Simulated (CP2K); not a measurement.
# A workflow on C2H7N (dimethylamine)

Aim: energy and forces (r2SCAN/DZVP-MOLOPT-SCAN-GTH), then energy and forces (r2SCAN/DZVP-MOLOPT-SCAN-GTH), then energy and gradient (r2SCAN/DZVP-MOLOPT-SCAN-GTH) of C2H7N (dimethylamine). The setting varied is the grid backend. 

The results are computed with CP2K 2026.2.

## 1. The molecule

C2H7N: 10 atoms, total charge 0, spin state singlet. SMILES: `CNC`. The coordinates come from a PBE0-D4/def2-TZVP relaxation.

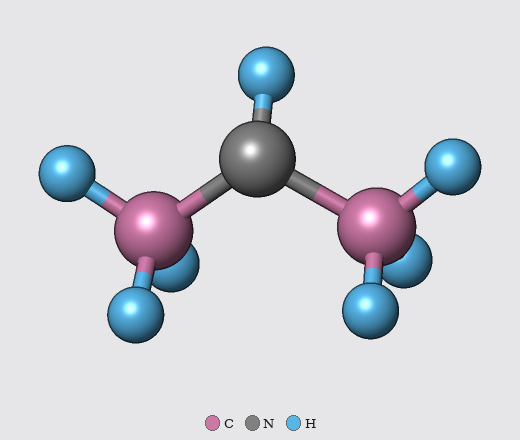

The structure, seen from a chosen angle (carbon pink, nitrogen grey, hydrogen blue).

## 2. Energy and gradient at r2SCAN/DZVP-MOLOPT-SCAN-GTH (core potential, grid backend REFERENCE) (run 1)

The input, mol.inp:

```
&FORCE_EVAL
  METHOD QUICKSTEP
  &DFT
    BASIS_SET_FILE_NAME BASIS_MOLOPT_UZH
    POTENTIAL_FILE_NAME POTENTIAL_UZH
    CHARGE 0
    MULTIPLICITY 1
    &QS
      METHOD GPW
      EPS_DEFAULT 1.0E-10
    &END QS
    &MGRID
      CUTOFF 500
      REL_CUTOFF 50
      NGRIDS 4
    &END MGRID
    &POISSON
      PERIODIC NONE
      POISSON_SOLVER WAVELET
    &END POISSON
    &SCF
      SCF_GUESS ATOMIC
      EPS_SCF 1.0E-06
      MAX_SCF 30
      &OT ON
        MINIMIZER DIIS
        PRECONDITIONER FULL_ALL
      &END OT
      &OUTER_SCF
        EPS_SCF 1.0E-06
        MAX_SCF 5
      &END OUTER_SCF
    &END SCF
    &XC
      &XC_FUNCTIONAL
        &MGGA_X_R2SCAN
        &END MGGA_X_R2SCAN
        &MGGA_C_R2SCAN
        &END MGGA_C_R2SCAN
      &END XC_FUNCTIONAL
    &END XC
    &PRINT
      &MOMENTS
        PERIODIC F
        REFERENCE COM
        MAX_MOMENT 1
      &END MOMENTS
      &MO_CUBES
        NLUMO 3
        NHOMO -1
        WRITE_CUBE F
      &END MO_CUBES
      &HIRSHFELD OFF
      &END HIRSHFELD
    &END PRINT
  &END DFT
  &SUBSYS
    &CELL
      ABC [angstrom] 10.5 10.5 10.5
      PERIODIC NONE
    &END CELL
    &COORD
      UNIT bohr
      C     -1.6189284     0.7696855    -1.4150269
      N     -0.8690850    -0.3295682     0.9684846
      C      1.7873030    -0.9522330     1.0554120
      H     -3.6105107     1.3048559    -1.3492645
      H     -1.3997201    -0.6326803    -2.9186820
      H     -0.5072025     2.4473843    -1.9632365
      H     -1.3022103     0.8634159     2.3973066
      H      2.1888698    -2.4468174    -0.3157732
      H      2.2816553    -1.6737304     2.9243512
      H      3.0494510     0.6494989     0.6164287
    &END COORD
    &TOPOLOGY
      &CENTER_COORDINATES
      &END CENTER_COORDINATES
    &END TOPOLOGY
    &KIND C
      BASIS_SET DZVP-MOLOPT-SCAN-GTH-q4
      POTENTIAL GTH-SCAN-q4
    &END KIND
    &KIND N
      BASIS_SET DZVP-MOLOPT-SCAN-GTH-q5
      POTENTIAL GTH-SCAN-q5
    &END KIND
    &KIND H
      BASIS_SET DZVP-MOLOPT-SCAN-GTH-q1
      POTENTIAL GTH-SCAN-q1
    &END KIND
  &END SUBSYS
  &PRINT
    &FORCES ON
    &END FORCES
  &END PRINT
&END FORCE_EVAL

&GLOBAL
  PROJECT_NAME mol
  RUN_TYPE ENERGY_FORCE
  PRINT_LEVEL MEDIUM
  &GRID
    BACKEND REFERENCE
  &END GRID
&END GLOBAL
```

Command:

```sh
OMP_NUM_THREADS=1 cp2k.psmp -i mol.inp -o mol.out
```

Log:

```text
CP2K| version string:                                       CP2K version 2026.2
[...]
 GLOBAL| Method name                                                        CP2K
[...]
 GLOBAL| Run type                                                   ENERGY_FORCE
[...]
 DFT| Spin restricted Kohn-Sham (RKS) calculation                            RKS
 DFT| Multiplicity                                                             1
[...]
 DFT| Charge                                                                   0
[...]
 FUNCTIONAL| MGGA_X_R2SCAN:
[...]
 FUNCTIONAL| MGGA_C_R2SCAN:
[...]
 QS| Method:                                                                 GPW
[...]
 QS| Density cutoff [a.u.]:                                                250.0
[...]
 QS| Relative density cutoff [a.u.]:                                        25.0
[...]
                             - Atoms:                                         10
[...]
                             - Spherical basis functions:                     74
[...]
 Number of electrons:                                                         20
[...]
     1 OT DIIS     0.15E+00    6.8     0.25764158       -22.6745410445 -2.27E+01
[...]
     1 OT DIIS     0.15E+00   14.3     0.00000070       -25.4549506443 -3.37E-11
  *** SCF run converged in     1 steps ***
[...]
  Overlap energy of the core charge distribution:               0.00000141624412
  Self energy of the core charge distribution:                -61.55464190518105
  Core Hamiltonian energy:                                     19.28282204543569
  Hartree energy:                                              25.38916015548085
  Exchange-correlation energy:                                 -8.57229235630174
  Total energy:                                               -25.45495064432212
[...]
  Dipole moment [Debye]
    X=  0.4909018E+00 Y=  0.9738447E+00 Z=  0.2206777E-02  Total=      1.0905792
[...]
 HOMO - LUMO gap [eV] :    8.620372
 ENERGY| Total FORCE_EVAL ( QS ) energy [hartree]            -25.454950644349346
 FORCES| Atomic forces [hartree/bohr]
 FORCES|   Atom     x               y               z               |f|
 FORCES|      1  6.51391435E-04  3.81147542E-03 -5.12044883E-03   6.41643607E-03
 FORCES|      2 -5.36923255E-03 -3.82497371E-03  4.20069919E-03   7.81696589E-03
 FORCES|      3  6.46637017E-03  8.55399229E-04 -8.83897936E-04   6.58231924E-03
 FORCES|      4  5.79126015E-04 -3.94971484E-04  7.27290882E-05   7.04754521E-04
 FORCES|      5 -2.22655477E-04  4.94913697E-04  8.42503738E-04   1.00216145E-03
 FORCES|      6 -1.24021495E-03 -1.32143300E-03  1.57739993E-04   1.81912072E-03
 FORCES|      7  2.61524479E-04  1.19387952E-03  4.55623389E-04   1.30435272E-03
 FORCES|      8 -3.57799601E-04  5.46869897E-04  7.03205634E-04   9.59992397E-04
 FORCES|      9 -3.71708706E-04  1.02161239E-04 -6.59987968E-04   7.64322182E-04
 FORCES|     10 -7.32268121E-04 -1.58580287E-03  5.20767557E-04   1.82268653E-03
 FORCES| Sum    -3.35467298E-04 -1.22482062E-04  2.88933855E-04
 FORCES| Total atomic force                                       4.59372328E-04
[...]
```

Wall time 3.7 min (1 thread of Arm Neoverse N1, shared host); peak memory 1.1 GiB.

## 3. Energy and gradient at r2SCAN/DZVP-MOLOPT-SCAN-GTH (core potential, grid backend CPU) (run 2)

The input, gas.inp:

```
&GLOBAL
  PROJECT gas
  RUN_TYPE ENERGY_FORCE
  PRINT_LEVEL MEDIUM
  &GRID
    BACKEND CPU
  &END GRID
&END GLOBAL

&FORCE_EVAL
  METHOD Quickstep
  &DFT
    BASIS_SET_FILE_NAME BASIS_MOLOPT_UZH
    POTENTIAL_FILE_NAME POTENTIAL_UZH
    CHARGE 0
    MULTIPLICITY 1
    ! Quickstep
    &QS
      METHOD GPW
      EPS_DEFAULT 1.0E-10
    &END QS
    &MGRID
      CUTOFF 500
      REL_CUTOFF 50
      NGRIDS 4
    &END MGRID
    &POISSON
      PERIODIC NONE
      POISSON_SOLVER WAVELET
    &END POISSON
    ! self-consistent field
    &SCF
      SCF_GUESS ATOMIC
      EPS_SCF 1.0E-06
      MAX_SCF 30
      &OT ON
        MINIMIZER DIIS
        PRECONDITIONER FULL_ALL
      &END OT
      &OUTER_SCF
        EPS_SCF 1.0E-06
        MAX_SCF 5
      &END OUTER_SCF
    &END SCF
    &XC
      &XC_FUNCTIONAL
        &MGGA_X_R2SCAN
        &END MGGA_X_R2SCAN
        &MGGA_C_R2SCAN
        &END MGGA_C_R2SCAN
      &END XC_FUNCTIONAL
    &END XC
    ! extra output
    &PRINT
      &MOMENTS
        PERIODIC F
        REFERENCE COM
        MAX_MOMENT 1
      &END MOMENTS
      &MO_CUBES
        NLUMO 3
        NHOMO -1
        WRITE_CUBE F
      &END MO_CUBES
      &HIRSHFELD OFF
      &END HIRSHFELD
    &END PRINT
  &END DFT
  ! atoms, cell and kinds
  &SUBSYS
    &CELL
      ABC [angstrom] 10.5 10.5 10.5
      PERIODIC NONE
    &END CELL
    &COORD
      UNIT bohr
      C     -1.6189284     0.7696855    -1.4150269
      N     -0.8690850    -0.3295682     0.9684846
      C      1.7873030    -0.9522330     1.0554120
      H     -3.6105107     1.3048559    -1.3492645
      H     -1.3997201    -0.6326803    -2.9186820
      H     -0.5072025     2.4473843    -1.9632365
      H     -1.3022103     0.8634159     2.3973066
      H      2.1888698    -2.4468174    -0.3157732
      H      2.2816553    -1.6737304     2.9243512
      H      3.0494510     0.6494989     0.6164287
    &END COORD
    &TOPOLOGY
      &CENTER_COORDINATES
      &END CENTER_COORDINATES
    &END TOPOLOGY
    &KIND C
      BASIS_SET DZVP-MOLOPT-SCAN-GTH-q4
      POTENTIAL GTH-SCAN-q4
    &END KIND
    &KIND N
      BASIS_SET DZVP-MOLOPT-SCAN-GTH-q5
      POTENTIAL GTH-SCAN-q5
    &END KIND
    &KIND H
      BASIS_SET DZVP-MOLOPT-SCAN-GTH-q1
      POTENTIAL GTH-SCAN-q1
    &END KIND
  &END SUBSYS
  &PRINT
    &FORCES ON
    &END FORCES
  &END PRINT
&END FORCE_EVAL
```

Command:

```sh
OMP_NUM_THREADS=1 cp2k.psmp gas.inp > gas.out
```

Log, cut to the lines that bear on the results:

```text
CP2K| version string:                                       CP2K version 2026.2
[...]
 GLOBAL| Method name                                                        CP2K
[...]
 GLOBAL| Run type                                                   ENERGY_FORCE
[...]
 DFT| Spin restricted Kohn-Sham (RKS) calculation                            RKS
 DFT| Multiplicity                                                             1
[...]
 DFT| Charge                                                                   0
[...]
 FUNCTIONAL| MGGA_X_R2SCAN:
[...]
 FUNCTIONAL| MGGA_C_R2SCAN:
[...]
 QS| Method:                                                                 GPW
[...]
 QS| Density cutoff [a.u.]:                                                250.0
[...]
 QS| Relative density cutoff [a.u.]:                                        25.0
[...]
                             - Atoms:                                         10
[...]
                             - Spherical basis functions:                     74
[...]
 Number of electrons:                                                         20
[...]
     1 OT DIIS     0.15E+00    7.2     0.25764158       -22.6745410445 -2.27E+01
[...]
     1 OT DIIS     0.15E+00   13.3     0.00000070       -25.4549506443 -3.37E-11
  *** SCF run converged in     1 steps ***
[...]
  Overlap energy of the core charge distribution:               0.00000141624412
  Self energy of the core charge distribution:                -61.55464190518105
  Core Hamiltonian energy:                                     19.28282204543569
  Hartree energy:                                              25.38916015548085
  Exchange-correlation energy:                                 -8.57229235630174
  Total energy:                                               -25.45495064432212
[...]
  Dipole moment [Debye]
    X=  0.4909018E+00 Y=  0.9738447E+00 Z=  0.2206777E-02  Total=      1.0905792
[...]
 HOMO - LUMO gap [eV] :    8.620372
 ENERGY| Total FORCE_EVAL ( QS ) energy [hartree]            -25.454950644349346
 FORCES| Atomic forces [hartree/bohr]
[...]
```

It took 3.7 min on 1 thread of Arm Neoverse N1, shared host; peak memory 1.1 GiB.

## 4. Energy and forces at r2SCAN/DZVP-MOLOPT-SCAN-GTH (core potential, grid backend DGEMM) (run 3)

The input, qs.inp:

```
&GLOBAL
  PROJECT qs
  RUN_TYPE ENERGY_FORCE
  PRINT_LEVEL MEDIUM
  &GRID
    BACKEND DGEMM
  &END
&END
&FORCE_EVAL
  METHOD Quickstep
  &DFT
    BASIS_SET_FILE_NAME BASIS_MOLOPT_UZH
    POTENTIAL_FILE_NAME POTENTIAL_UZH
    CHARGE 0
    MULTIPLICITY 1
    &QS
      METHOD GPW
      EPS_DEFAULT 1.0E-10
    &END
    &MGRID
      CUTOFF 500
      REL_CUTOFF 50
      NGRIDS 4
    &END
    &POISSON
      PERIODIC NONE
      POISSON_SOLVER WAVELET
    &END
    &SCF
      SCF_GUESS ATOMIC
      EPS_SCF 1.0E-06
      MAX_SCF 30
      &OT ON
        MINIMIZER DIIS
        PRECONDITIONER FULL_ALL
      &END
      &OUTER_SCF
        EPS_SCF 1.0E-06
        MAX_SCF 5
      &END
    &END
    &XC
      &XC_FUNCTIONAL
        &MGGA_X_R2SCAN
        &END
        &MGGA_C_R2SCAN
        &END
      &END
    &END
    &PRINT
      &MOMENTS
        PERIODIC F
        REFERENCE COM
        MAX_MOMENT 1
      &END
      &MO_CUBES
        NLUMO 3
        NHOMO -1
        WRITE_CUBE F
      &END
      &HIRSHFELD OFF
      &END
    &END
  &END
  &SUBSYS
    &CELL
      ABC [angstrom] 10.5 10.5 10.5
      PERIODIC NONE
    &END
    &COORD
      UNIT bohr
      C     -1.6189284     0.7696855    -1.4150269
      N     -0.8690850    -0.3295682     0.9684846
      C      1.7873030    -0.9522330     1.0554120
      H     -3.6105107     1.3048559    -1.3492645
      H     -1.3997201    -0.6326803    -2.9186820
      H     -0.5072025     2.4473843    -1.9632365
      H     -1.3022103     0.8634159     2.3973066
      H      2.1888698    -2.4468174    -0.3157732
      H      2.2816553    -1.6737304     2.9243512
      H      3.0494510     0.6494989     0.6164287
    &END
    &TOPOLOGY
      &CENTER_COORDINATES
      &END
    &END
    &KIND C
      BASIS_SET DZVP-MOLOPT-SCAN-GTH-q4
      POTENTIAL GTH-SCAN-q4
    &END
    &KIND N
      BASIS_SET DZVP-MOLOPT-SCAN-GTH-q5
      POTENTIAL GTH-SCAN-q5
    &END
    &KIND H
      BASIS_SET DZVP-MOLOPT-SCAN-GTH-q1
      POTENTIAL GTH-SCAN-q1
    &END
  &END
  &PRINT
    &FORCES ON
    &END
  &END
&END
```

Command:

```sh
OMP_NUM_THREADS=1 cp2k.psmp qs.inp > qs.out
```

Log, cut to the lines that bear on the results:

```text
CP2K| version string:                                       CP2K version 2026.2
[...]
 GLOBAL| Method name                                                        CP2K
[...]
 GLOBAL| Run type                                                   ENERGY_FORCE
[...]
 DFT| Spin restricted Kohn-Sham (RKS) calculation                            RKS
 DFT| Multiplicity                                                             1
[...]
 DFT| Charge                                                                   0
[...]
 FUNCTIONAL| MGGA_X_R2SCAN:
[...]
 FUNCTIONAL| MGGA_C_R2SCAN:
[...]
 QS| Method:                                                                 GPW
[...]
 QS| Density cutoff [a.u.]:                                                250.0
[...]
 QS| Relative density cutoff [a.u.]:                                        25.0
[...]
                             - Atoms:                                         10
[...]
                             - Spherical basis functions:                     74
[...]
 Number of electrons:                                                         20
[...]
     1 OT DIIS     0.15E+00    6.9     0.25764158       -22.6745410451 -2.27E+01
[...]
     1 OT DIIS     0.15E+00   13.6     0.00000070       -25.4549506449 -3.37E-11
  *** SCF run converged in     1 steps ***
[...]
  Overlap energy of the core charge distribution:               0.00000141624412
  Self energy of the core charge distribution:                -61.55464190518105
  Core Hamiltonian energy:                                     19.28282204590863
  Hartree energy:                                              25.38916015510913
  Exchange-correlation energy:                                 -8.57229235701115
  Total energy:                                               -25.45495064493031
[...]
  Dipole moment [Debye]
    X=  0.4909018E+00 Y=  0.9738447E+00 Z=  0.2206777E-02  Total=      1.0905792
[...]
 HOMO - LUMO gap [eV] :    8.620372
 ENERGY| Total FORCE_EVAL ( QS ) energy [hartree]            -25.454950644957513
 FORCES| Atomic forces [hartree/bohr]
[...]
```

Wall time 3.8 min (1 thread of Arm Neoverse N1, shared host); peak memory 1.1 GiB.

## 5. Outcome

```
                                                    quantity         value
            run 1, r2SCAN/DZVP-MOLOPT-SCAN-GTH: total energy  -25.45495 Eh
           run 1, r2SCAN/DZVP-MOLOPT-SCAN-GTH: dipole moment        1.09 D
             run 1, r2SCAN/DZVP-MOLOPT-SCAN-GTH: HOMO energy      -5.07 eV
             run 1, r2SCAN/DZVP-MOLOPT-SCAN-GTH: LUMO energy       3.55 eV
           run 1, r2SCAN/DZVP-MOLOPT-SCAN-GTH: HOMO–LUMO gap       8.62 eV
run 1, r2SCAN/DZVP-MOLOPT-SCAN-GTH: largest force on an atom    0.402 eV/Å
```

In words: The largest force (run 1, r2SCAN/DZVP-MOLOPT-SCAN-GTH) is 0.40 eV/Å: the shape isn't a stationary point for this species at this level. The largest force (run 3, r2SCAN/DZVP-MOLOPT-SCAN-GTH) is 0.40 eV/Å: the shape isn't a stationary point for this species at this level. The largest force (run 2, r2SCAN/DZVP-MOLOPT-SCAN-GTH) is 0.40 eV/Å: the shape isn't a stationary point for this species at this level.
